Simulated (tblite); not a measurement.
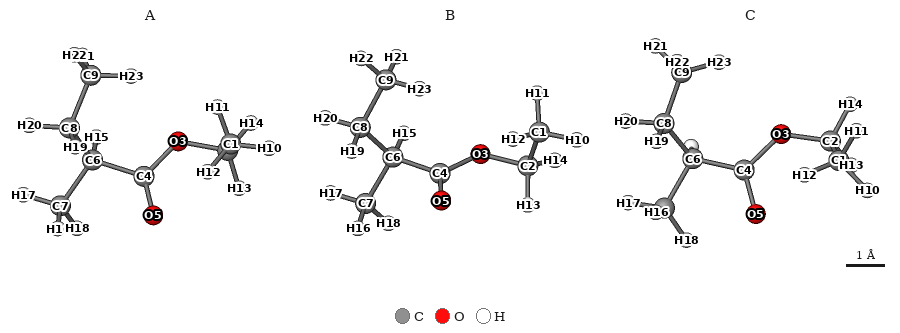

3 geometries from one relaxation of C$_{7}$H$_{14}$O$_{2}$, in shuffled order. A ball-and-stick model, seen at a tilt.

All numbers below come from GFN2-xTB geometry optimisation, gas phase (tblite 0.8.0). 

Q: Order the frames from highest to lowest energy.

A: C, A, B. They are steps 0, 118, 189, at +143.6 kJ/mol, +3.68 kJ/mol relative to the last. The atom that moves furthest after the best rigid fit is H14 (1.71 Å). By element the largest moves are H 1.71 Å, O 1.12 Å, C 0.81 Å. Among the contacts that change: C4–O5 1.267 → 1.203 Å, C8–C9 1.461 → 1.524 Å, C6–C8 1.476 → 1.534 Å, C9–H21 1.140 → 1.088 Å. Bond angles that change, for instance: O3–C4–C6 122.8° → 111.0°, C2–O3–C4 127.3° → 117.3°, C4–C6–C8 117.9° → 109.0°. Groups turn about C4–C6 by about 60°, C8–C9 by about 55°, C1–C2 by about 55°. The energy falls by 143.6 kJ/mol in 189 geometry steps.
